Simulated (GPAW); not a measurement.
## 1T-PdSTe monolayer: dipole along the normal against field, fitted and tested on a withheld row

System: 1T-PdSTe monolayer, 1 Te, 1 Pd and 1 S in the cell. Cell as run: a = 3.800, b = 3.800, c = 20.617 Å, angles 90.0, 90.0, 120.0°, 3 atoms. From the study “1T-PdSTe monolayer in an electric field”.

Method: GPAW, PAW setups; layer in a repeated cell with vacuum, relaxation of atoms and in-plane cell; induced dipole against applied field (GPAW 26.7.0). Settings shared by all rows: cutoff 400 eV. The levels nearest the Fermi level on the mesh lie 0.455 eV apart, so the slab is gapped there: the smearing puts the Fermi level inside the gap, and from either face the ionisation energy is the work function plus 0.24 eV. Both are Kohn-Sham levels on the mesh, and semilocal gaps are too small, so the affinity tends to come out too large and the ionisation energy too small. The relaxation of atoms and cell ran in a fully periodic cell without the dipole layer, so the atoms of this polar layer felt a small spurious field. The layer's cell and atoms come from the relaxation; spin-orbit coupling and temperature are left out.

The table, with one value held back:

| field (V/Å) | dipole along the normal (e·Å) |
| --- | --- |
| -0.2 | -0.1706 |
| -0.1 | -0.1361 |
| -0.05 | -0.1188 |
| 0 | -0.1019 |
| 0.05 | -0.0841 |
| 0.1 | -0.0668 |
| 0.2 | ? |
| 0.3 | 0.0029 |

**Question.** What dipole along the normal should the row at field = 0.2 V/Å hold? Fit a suitable law to the other rows.

**Law.** In a weak field the induced dipole is proportional to the field, so the points should lie on a straight line whose intercept is the permanent dipole. In symbols, p = c0 + c1 F, with dipole along the normal in e·Å.

**Fit.** Least squares on 7 rows: the means are 0.0142857 for F and -0.0964857 for the value; the sums about the means are Sxx = 0.153571 and Sxy = 0.0533036. So c1 = Sxy/Sxx = 0.347093 and c0 = -0.0964857 − c1 × 0.0142857 = -0.101444.

| field (V/Å) | computed | fit | computed − fit |
| --- | --- | --- | --- |
| -0.2 | -0.1706 | -0.17086 | 0.00026 |
| -0.1 | -0.1361 | -0.13615 | 0.00005 |
| -0.05 | -0.1188 | -0.11880 | 0.00000 |
| 0 | -0.1019 | -0.10144 | -0.00046 |
| 0.05 | -0.0841 | -0.08409 | -0.00001 |
| 0.1 | -0.0668 | -0.06673 | -0.00007 |
| 0.3 | 0.0029 | 0.00268 | 0.00022 |

The slope, 0.347 e Å²/V, is the response of the cell; times 14.40 eV Å it is a polarisability volume α of 5 Å³. Over the cell's area of 12.51 Å², 4πα/A = 5.02 Å, which in a slab model is d (1 − 1/ε).

**Prediction.** At field = 0.2 V/Å the law predicts -0.03203 e·Å. The computed value is -0.0320 e·Å, within one unit of its last digit of the prediction. The row lies between fitted rows, so this is an interpolation. The miss is of the size of the rounding of the printed values.

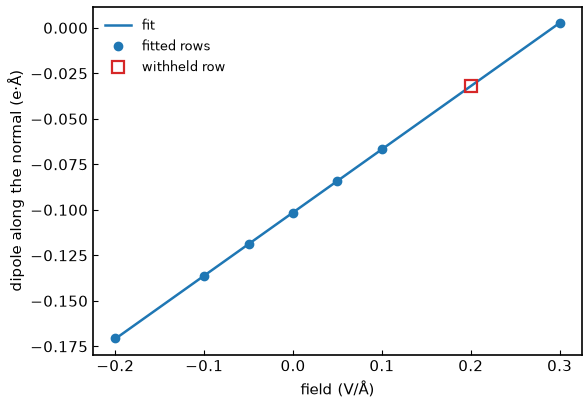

The rows, the fitted law and the withheld row.

Wall times in the study that this comes from, which may hold more runs than are used here (GPAW, whole script, PBE, TePdS, 3 atoms, k-mesh 9×9, cutoff 400 eV): 8 runs, 28 to 99 s each, on 1 thread of AMD EPYC 9R14 (Zen 4), shared host.

[Hosts, paths, dates, database ids (printed as entryN), source tags and the programs' standing remarks are cut or masked in the printed files.]
